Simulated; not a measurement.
# Zone-centre vibrations of LaAs

LaAs, cubic, space group F4̄3m (No. 216); a = 6.800 Å. Zone-centre modes computed with r²SCAN by linear response (a plane-wave cutoff of 500 eV and 8 × 8 × 8 k-points), at the computed lattice constants. Each line is drawn with a width of 12 cm⁻¹, chosen for the plot; the lines are those of transverse modes, and the longitudinal ones of polar modes lie higher.

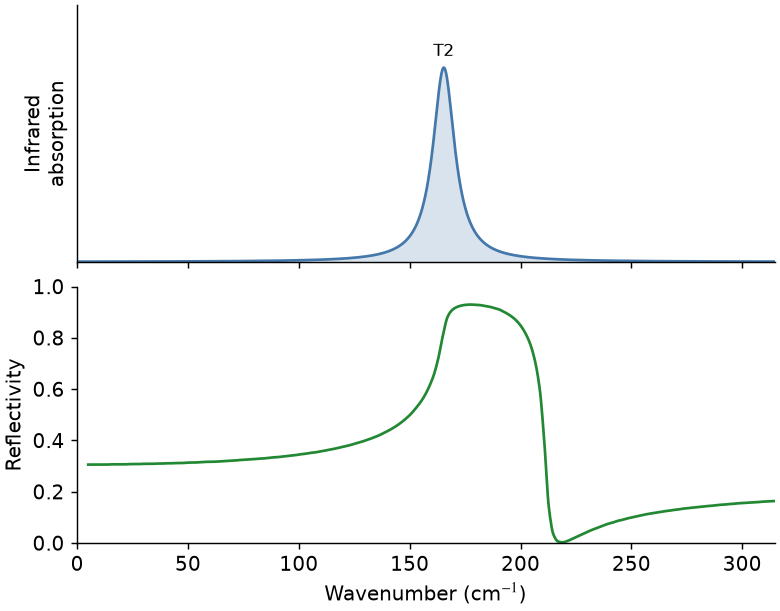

With two atoms in the primitive cell there are 3 optical modes. The two transverse ones lie at 165.4 cm⁻¹; the longitudinal one is lifted by its electric field. The vibrations raise the dielectric constant from 7.37 (electrons alone) to 12.08. By the Lyddane–Sachs–Teller relation the longitudinal partner of the single infrared mode then lies at 212 cm⁻¹. More than 80 % of the light is reflected from about 165 to 205 cm⁻¹: the reststrahlen band. The reflectivity treats each mode as an oscillator whose damping is assumed to be 2 % of its frequency.

This is a hypothetical crystal: its structure was drawn up for calculations, not measured.

Measured cost: 78 s on 4 threads of Arm Neoverse V2, shared host (DFPT phonons, r2SCAN, LaAs, 2 atoms, k-mesh 8×8×8, cutoff 500 eV).
